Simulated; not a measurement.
# From PBEsol to G0W0: Ti2CO2/Ti2CO2 (MXene bilayer)

Aim: the quasiparticle gap of Ti2CO2/Ti2CO2 (MXene bilayer), starting from PBEsol.

Calculated with an electronic-structure code; PBEsol, then G0W0 on it, plane waves, PAW.

## Step 1: Set-up

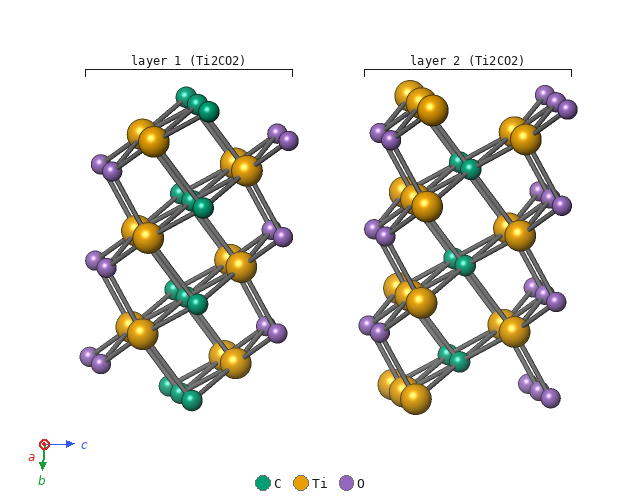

The starting structure, seen from the side, with the c axis across the page (carbon teal, titanium orange, oxygen purple). 2×3×1 cells are drawn. Bonds to atoms that aren't drawn are left out. Some periodic images of atoms are drawn too.

The cell holds 10 atoms: 2 C, 4 Ti and 4 O. Its edges and angles: a = 3.030 Å, b = 3.030 Å, c = 50.600 Å, α = 90.0°, β = 90.0°, γ = 120.0°. Regions: layer 1 (Ti2CO2), 5 atoms (1 C, 2 Ti and 2 O); layer 2 (Ti2CO2), 5 atoms (1 C, 2 Ti and 2 O). Vacuum lies along c.

The start is a generated structure, not a measured one. At the settings of the band run the largest force is still 0.09 eV/Å. The Coulomb interaction is cut off across the vacuum.

The logs state that the PAW files were generated under PBE.

## Step 2: Relaxation

The structure is relaxed first.

This step: DFT, PBEsol-D3(BJ), plane waves, PAW; PAW set soft_1.

The input, input.yaml:

```yaml
crystal:
  lattice:
    - [3.03, 0.0, 0.0]
    - [-1.515, 2.6240569735, 0.0]
    - [0.0, 0.0, 50.6]
  atoms:
    - { symbol: C, position: [0.0, 0.0, 0.4288537549] }
    - { symbol: Ti, position: [0.3333333333, 0.6666666667, 0.4545454545] }
    - { symbol: Ti, position: [0.6666666667, 0.3333333333, 0.4031620553] }
    - { symbol: O, position: [0.6666666667, 0.3333333333, 0.4733201581] }
    - { symbol: O, position: [0.3333333333, 0.6666666667, 0.3843873518] }
    - { symbol: C, position: [0.3333333333, 0.6666666667, 0.5711462451] }
    - { symbol: Ti, position: [0.6666666667, 0.3333333333, 0.5968379447] }
    - { symbol: Ti, position: [0.0, 0.0, 0.5454545455] }
    - { symbol: O, position: [0.0, 0.0, 0.6156126482] }
    - { symbol: O, position: [0.6666666667, 0.3333333333, 0.5266798419] }
  periodic: [true, true, false]
kpoints:
  mp_grid: { grid: [9, 9, 1] }
hamiltonian:
  xc: pbesol
  dispersion: d3bj
  pseudopotentials: { kind: paw, paw: { folder: soft_1 }, xc_functional: pbe }
scf:
  occupations: { method: fermi_dirac, width: 0.02 }
relax:
  f_tol: 0.01
  max_steps: 100
  cell: {}
```

Launch:

```bash
dft run input.yaml --threads 4 --pin off --max-ram 17510MiB --backend cpu --events-out ev --progress --plain --runs-dir out
```

Numbers of over 12 decimals in the logs are rounded to 6 here.

Log:

```text
Engine: dft, aarch64-unknown-linux-gnu
Pseudopotentials: kind: paw
Pseudopotential: C, paw, valence charge 4, recommended cutoff 420 eV (normal), soft_1/C.paw
Pseudopotential: Ti, paw, valence charge 12, recommended cutoff 420 eV (normal), soft_1/Ti.paw
Pseudopotential: O, paw, valence charge 6, recommended cutoff 420 eV (normal), soft_1/O.paw
Functional definition: PBEsol
  exchange = pbesol_x
  correlation = pbesol_c
Crystal: 10 atoms, lattice volume = 402.315 Å³
Basis set: ecut = 420 eV, 7777 PW (Γ), exchange–correlation on 48×48×720 points (8 copies of the dense FFT grid, shifted against one another)
Bands: 50, of which v1, the nominal top of the filled ones, is band 40 counted from 1 (39 counted from 0)
Symmetry: 12 space group operations
Space group: P-3m1 (ITA 164), of the structure as read, at distance tolerance 7.4e-5 Å
k-points: 12 of 81
Non-local potential: C, projectors of the file, l = 0: 2, l = 1: 2, l = 2: 1
Non-local potential: Ti, projectors of the file, l = 0: 3, l = 1: 2, l = 2: 3, l = 3: 1
Non-local potential: O, projectors of the file, l = 0: 2, l = 1: 2, l = 2: 1
PAW form: soft (Blöchl's): semilocal exchange-correlation on the pseudo side does not see the compensation charge
PAW frozen core: C, regenerated for the run's functional, and the local potential with it (the file was generated under x = pbe(κ = 0.804, μ = 0.219515), c = pbe(β = 0.066725))
PAW frozen core: Ti, regenerated for the run's functional, and the local potential with it (the file was generated under x = pbe(κ = 0.804, μ = 0.219515), c = pbe(β = 0.066725))
PAW frozen core: O, regenerated for the run's functional, and the local potential with it (the file was generated under x = pbe(κ = 0.804, μ = 0.219515), c = pbe(β = 0.066725))
PAW one-centre angular grid: C, 110 points (default); XC on 64 Gauss nodes
PAW one-centre angular grid: Ti, 590 points (default); XC on 64 Gauss nodes
PAW one-centre angular grid: O, 110 points (default); XC on 64 Gauss nodes
Initial density: superposition of atomic densities (neutral atoms: chi_scale 0, normalization atom)
Initial wavefunctions: pseudopotential atomic-orbital guess
Functional: x = pbesol(κ = 0.804, μ = 0.123457), c = pbesol(β = 0.046)
SCF iter   1: F=—  HF=-12658.475631 eV  |F-HF|=—  |Δ(HF+E_count)|=         —  Δρ=1.08e-1  dr2=5.71e1  ethr=3.10e-3  ⟨swp⟩=9.2  Hψ=3369  notcnv=0
preconditioner: auto → Resta (q_TF=auto, 2.084 Å⁻¹)  ε∞=2.4  [insulator: Δε(μ)=2.647 eV  Ē_g=10.955 eV  σ=0.020 eV  W_gap=1.00  n_scr=32 (ndim 8)  ℏωp=12.8 eV  f_vac=0.704  D(μ)=0.00/eV (n_scr^D=0)  ε∞_Penn≈2.4  vacuum switching on, ρ_ref=8.7e-3 e/Å³]
SCF iter   2: F=—  HF=-12652.315502 eV  |F-HF|=—  |Δ(HF+E_count)|=    6.16e0  Δρ=1.16e-1  dr2=6.00e1  ethr=3.10e-3  ⟨swp⟩=5.9  Hψ=2058  notcnv=0  defer=43
preconditioner: auto → LDOS  [metal: Δε(μ)=0.011 eV  Ē_g=7.259 eV  σ=0.020 eV  W_gap=0.13  n_scr=32 (ndim 8)  ℏωp=12.8 eV  f_vac=0.707  D(μ)=4.39/eV (n_scr^D=22)  β→1.0]
SCF iter   3: F=—  HF=-12645.829097 eV  |F-HF|=—  |Δ(HF+E_count)|=    6.49e0  Δρ=2.35e-2  dr2=3.01e0  ethr=3.10e-3  ⟨swp⟩=4.9  Hψ=1850  notcnv=0  defer=37
SCF iter   4: F=—  HF=-12645.302784 eV  |F-HF|=—  |Δ(HF+E_count)|=   5.26e-1  Δρ=9.29e-3  dr2=4.49e-1  ethr=3.10e-3  ⟨swp⟩=3.0  Hψ=1106  notcnv=0  defer=46
SCF iter   5: F=—  HF=-12645.302750 eV  |F-HF|=—  |Δ(HF+E_count)|=   3.44e-5  Δρ=6.97e-3  dr2=2.56e-1  ethr=5.61e-4  ⟨swp⟩=3.9  Hψ=1415  notcnv=0  defer=48
SCF iter   6: F=—  HF=-12645.261677 eV  |F-HF|=—  |Δ(HF+E_count)|=   4.11e-2  Δρ=3.62e-3  dr2=5.62e-2  ethr=3.20e-4  ⟨swp⟩=3.1  Hψ=1022  notcnv=0  defer=42
SCF iter   7: F=—  HF=-12645.252529 eV  |F-HF|=—  |Δ(HF+E_count)|=   9.15e-3  Δρ=1.13e-3  dr2=6.61e-3  ethr=7.02e-5  ⟨swp⟩=3.7  Hψ=1346  notcnv=0  defer=42
SCF iter   8: F=—  HF=-12645.251582 eV  |F-HF|=—  |Δ(HF+E_count)|=   9.47e-4  Δρ=4.42e-4  dr2=5.58e-4  ethr=8.26e-6  ⟨swp⟩=3.2  Hψ=1211  notcnv=0  defer=42
SCF iter   9: F=—  HF=-12645.251390 eV  |F-HF|=—  |Δ(HF+E_count)|=   1.92e-4  Δρ=1.61e-4  dr2=5.42e-5  ethr=6.97e-7  ⟨swp⟩=3.9  Hψ=1497  notcnv=0  defer=42
SCF iter  10: F=—  HF=-12645.251422 eV  |F-HF|=—  |Δ(HF+E_count)|=   3.24e-5  Δρ=5.05e-5  dr2=8.37e-6  ethr=6.77e-8  ⟨swp⟩=2.8  Hψ=1233  notcnv=0  defer=42
SCF iter  11: F=—  HF=-12645.251421 eV  |F-HF|=—  |Δ(HF+E_count)|=   1.64e-6  Δρ=9.07e-6  dr2=4.35e-7  ethr=1.05e-8  ⟨swp⟩=3.8  Hψ=1446  notcnv=0  defer=42
SCF iter  12: F=-12645.251421 eV  HF=-12645.251421 eV  |F-HF|=1.80e-8  |Δ(HF+E_count)|=   2.64e-7  Δρ=3.28e-6  dr2=9.78e-8  ethr=1.25e-10  ⟨swp⟩=7.2  Hψ=2752  notcnv=0
SCF 1 converged in 12 iterations: F = -12645.251421 eV  dr2 = 9.78e-8
  greatest PAW one-centre occupation: 0.998 electrons in one spin orbital (limit 2), on the Ti atom at site 6 (counted from 0), in its partial waves of l = 0
relax step   1: F+E_penalty+E_count = -12645.25142082 eV  Δ(F+E_penalty+E_count) = +0.000e0 eV  max|allowed force component| = 1.112e0 eV/Å  Δτ_max = 0.0000 Å  P = -17.553 N/m  Ω = 402.315 Å³  fix = [c, alpha, beta]  reactions: c +0.000 N/m  (12 SCF iters, dr2 threshold 1.00e-7 eV, accepted)
[... from here on, the SCF cycles and remarks between the steps are left out ...]
relax step   2: F+E_penalty+E_count = -12645.47416484 eV  Δ(F+E_penalty+E_count) = -2.227e-1 eV  max|allowed force component| = 4.073e-1 eV/Å  Δτ_max = 0.0738 Å  P = -4.978 N/m  Ω = 393.301 Å³  energy of the carried Pulay correction = +5.474e-3 eV  fix = [c, alpha, beta]  reactions: c -0.000 N/m  (8 SCF iters, dr2 threshold 1.00e-6 eV, accepted)
relax step   3: F+E_penalty+E_count = -12645.49296038 eV  Δ(F+E_penalty+E_count) = -1.880e-2 eV  max|allowed force component| = 1.487e-1 eV/Å  Δτ_max = 0.0768 Å  P = +2.254 N/m  Ω = 387.538 Å³  energy of the carried Pulay correction = +9.039e-3 eV  fix = [c, alpha, beta]  reactions: c +0.000 N/m  (8 SCF iters, dr2 threshold 1.00e-6 eV, accepted)
relax step   4: F+E_penalty+E_count = -12645.49756129 eV  Δ(F+E_penalty+E_count) = -4.601e-3 eV  max|allowed force component| = 4.986e-2 eV/Å  Δτ_max = 0.0251 Å  P = -0.371 N/m  Ω = 390.553 Å³  energy of the carried Pulay correction = +7.168e-3 eV  fix = [c, alpha, beta]  reactions: c -0.000 N/m  (8 SCF iters, dr2 threshold 1.00e-6 eV, accepted)
relax step   5: F+E_penalty+E_count = -12645.49836980 eV  Δ(F+E_penalty+E_count) = -8.085e-4 eV  max|allowed force component| = 9.913e-3 eV/Å  Δτ_max = 0.0145 Å  P = +0.008 N/m  Ω = 390.031 Å³  energy of the carried Pulay correction = +7.491e-3 eV  fix = [c, alpha, beta]  reactions: c +0.000 N/m  (8 SCF iters, dr2 threshold 1.55e-7 eV, accepted)
relax step   6: F+E_penalty+E_count = -12645.49230347 eV  Δ(F+E_penalty+E_count) = +6.066e-3 eV  max|allowed force component| = 9.062e-3 eV/Å  Δτ_max = 0.0000 Å  P = -0.169 N/m  Ω = 390.031 Å³  fix = [c, alpha, beta]  reactions: c -0.000 N/m  stress off target by 1.69e-1 N/m on what of the cell is left free  SCF on the basis re-selected at this cell (its energy is not comparable with the rows above)  (11 SCF iters)
relax step   7: F+E_penalty+E_count = -12645.49244040 eV  Δ(F+E_penalty+E_count) = -1.369e-4 eV  max|allowed force component| = 8.886e-4 eV/Å  Δτ_max = 0.0012 Å  P = +0.006 N/m  Ω = 389.844 Å³  energy of the carried Pulay correction = +1.106e-4 eV  fix = [c, alpha, beta]  reactions: c +0.000 N/m  (6 SCF iters, dr2 threshold 1.52e-8 eV, accepted)
relax step   8: F+E_penalty+E_count = -12645.49231595 eV  Δ(F+E_penalty+E_count) = +1.245e-4 eV  max|allowed force component| = 8.743e-4 eV/Å  Δτ_max = 0.0000 Å  P = +0.005 N/m  Ω = 389.844 Å³  fix = [c, alpha, beta]  reactions: c +0.000 N/m  stress off target by 4.52e-3 N/m on what of the cell is left free  SCF on the basis re-selected at this cell (its energy is not comparable with the rows above)  (7 SCF iters)
basis re-selected at this cell: Δ(F+E_penalty+E_count) = +1.245e-4 eV, ΔP = -0.001 N/m vs the last step (what re-selecting the basis moved, of the pressure what is left beyond the Pulay correction that the steps carried, after the strain that the cell walked since its last selection, with what the two solves' SCF thresholds leave and, on support functions, any second-order correction that the steps lacked; it is no m [...]
SCF converged after 7 iterations
Free energy (F): -12645.492316 eV
Harris-Foulkes:  -12645.492316 eV  (|F-HF|=4.11e-10)
Internal energy: -12645.492222 eV  (E = F + TS)
E sigma→0 (E₀):  -12645.492269 eV
Entropy (-TS):   -0.000094 eV (-0.009 meV/atom)
Fermi energy:    -5.711088 eV
--- Per-component energies (eV) ---
  E_band       = -2071.243197
  E_kinetic    = 1967.956461
  E_local      = -615143.334586  (includes V_loc(G=0)·N_el)
  E_nonlocal   = 496.968602
  E_hartree    = 306272.207807
  E_xc         = -842.835203
  E_vxc        = -1065.903775  (∫ρ·V_xc dr)
  E_paw        = -4881.667725  (= ΣΔE_a)
  E_vpaw       = -871.349994  (= ΣTr[D̂ρ^β])
  E_aug_tail   = 0.002872  (compensation charges beyond the density's cutoff)
  E_ewald      = 299486.714485
  E_disp       = -2.245826  (pairwise vdW)
  E_core_change = 0.740891  (= ΣΔE_core)
  E_smearing   = -0.000094  (= −TS)
  E_closure    = 0.000000  (closes the sum)
  Σ components = -12645.492316   (vs F -12645.492316, Δ=0.00e0)
--- Forces (eV/Å), atoms counted from 1 ---
  atom   1  C     -0.00000000     0.00000000     0.00000359
  atom   2  Ti    -0.00000000    -0.00000000    -0.00006754
  atom   3  Ti     0.00000000     0.00000000     0.00031552
  atom   4  O      0.00000000    -0.00000000     0.00071719
  atom   5  O     -0.00000000     0.00000000    -0.00087433
  atom   6  C      0.00000000     0.00000000    -0.00000359
  atom   7  Ti    -0.00000000    -0.00000000    -0.00031552
  atom   8  Ti     0.00000000     0.00000000     0.00006754
  atom   9  O      0.00000000    -0.00000000     0.00087433
  atom  10  O      0.00000000     0.00000000    -0.00071719
  max |Σ_I F_I| component: 2.31e-18 eV/Å
--- 2D stress c σ (N/m, compression-positive) ---
        0.004525      -0.000000      -0.000000
       -0.000000       0.004525      -0.000000
       -0.000000      -0.000000       0.000000
  P = ½ c Tr σ = 0.0045 N/m
--- Relaxed structure (6 steps of the walk, 6 accepted, 2 SCFs on fresh bases) ---
  F+E_penalty+E_count = -12645.49231595 eV   max|allowed force component| = 8.743e-4 eV/Å   (the final SCF, on the basis selected at the relaxed cell)
  cell:  # Å, volume = 389.8443 Å³
    - [2.982669, 0.0, 0]
    - [-1.491334, 2.583067, 0]
    - [0, 0, 50.6]
  atoms:
    - { symbol: C, position: [5.921189466277703e-18, 1.1102230246493903e-17, 0.429018] }
    - { symbol: Ti, position: [0.333333, 0.666667, 0.454548] }
    - { symbol: Ti, position: [0.666667, 0.333333, 0.403482] }
    - { symbol: O, position: [0.666667, 0.333333, 0.472423] }
    - { symbol: O, position: [0.333333, 0.666667, 0.385504] }
    - { symbol: C, position: [0.333333, 0.666667, 0.570982] }
    - { symbol: Ti, position: [0.666667, 0.333333, 0.596518] }
    - { symbol: Ti, position: [5.921189466277705e-18, 1.1102230246493905e-17, 0.545452] }
    - { symbol: O, position: [5.9211894662777065e-18, 1.1102230246493908e-17, 0.614496] }
    - { symbol: O, position: [0.666667, 0.333333, 0.527577] }
```

Run time: 39 s. Hardware: 4 threads of Arm Neoverse V1, shared host; peak memory 0.97 GiB; 2.5 min of CPU time.

The steps of the relaxation:

```tsv
step	energy less that of the first step (eV)	largest force component (eV/Å)	volume (Å³)
1	0.0000	1.1115	402.32
2	-0.2227	0.4073	393.30
3	-0.2415	0.1487	387.54
4	-0.2461	0.0499	390.55
5	-0.2469	0.0099	390.03
6*	-0.2409	0.0091	390.03
7	-0.2410	0.0009	389.84
8*	-0.2409	0.0009	389.84
```

Relaxation steps marked * repeat the geometry before them on a plane-wave basis chosen anew for their cell, so energy and pressure can jump there.

The run keeps the 12 symmetry operations that it works with, so distortions that break them were not tested.

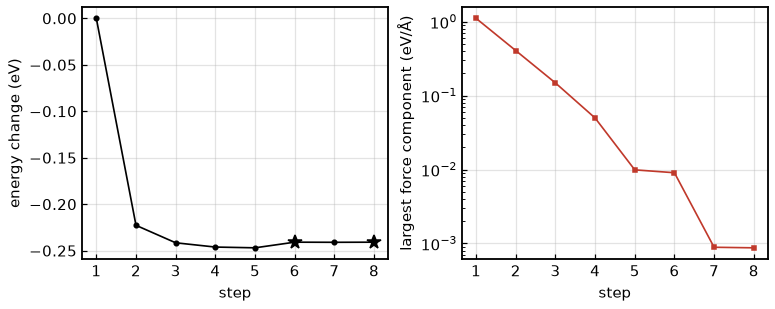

Energy and largest force along the relaxation. Stars mark steps on a basis chosen anew.

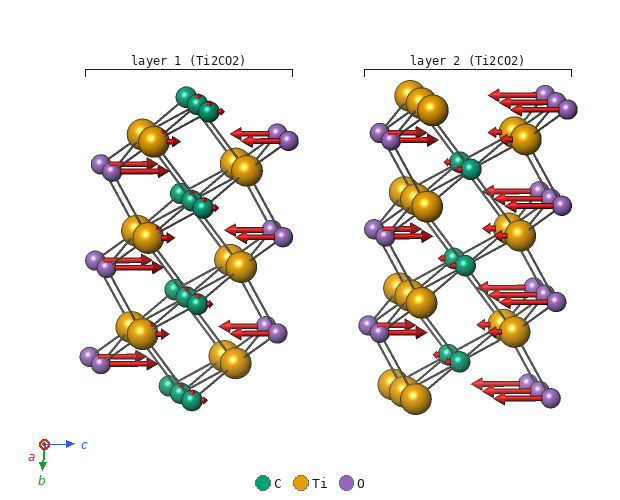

Displacements in the relaxation, exaggerated, measured against the changing cell; the longest in the cell stands for 0.06 Å. Bonds to atoms that aren't drawn are left out. 2×3×1 cells are drawn. Some periodic images of atoms are drawn too.

```tsv
cell as run	before	after	change
a (Å)	3.030	2.983	-1.6 %
b (Å)	3.030	2.983	-1.6 %
```

The atoms that moved most (Å, along periodic axes as changes of fractional coordinates times the final cell, across vacuum about the mean position):

```tsv
atom	dx	dy	dz	length
O5	0.000	0.000	0.057	0.057
O9	0.000	0.000	-0.057	0.057
O4	0.000	0.000	-0.045	0.045
O10	0.000	0.000	0.045	0.045
Ti7	0.000	0.000	-0.016	0.016
Ti3	0.000	0.000	0.016	0.016
C6	0.000	0.000	-0.008	0.008
C1	0.000	0.000	0.008	0.008
```

(Continued in part 2 of 3.)

[Paths, hosts, dates, memory and timing lines, banners, echoed tables and standing remarks are left out of the program output.]

[Logs are printed without paths, hosts, clocks, repeated set-up lines and the standing remarks that a program may print on its own settings, such as how far it seeks lower states.]

[Runs of the session that timed out or met a known fault of the program may be left out.]

[Cells called generated may have been cut or substituted from an entry of the Crystallography Open Database or the Materials Project.]

[Hosts, paths, dates, database ids (printed as entryN), source tags and the programs' standing remarks are cut or masked in the printed files.]
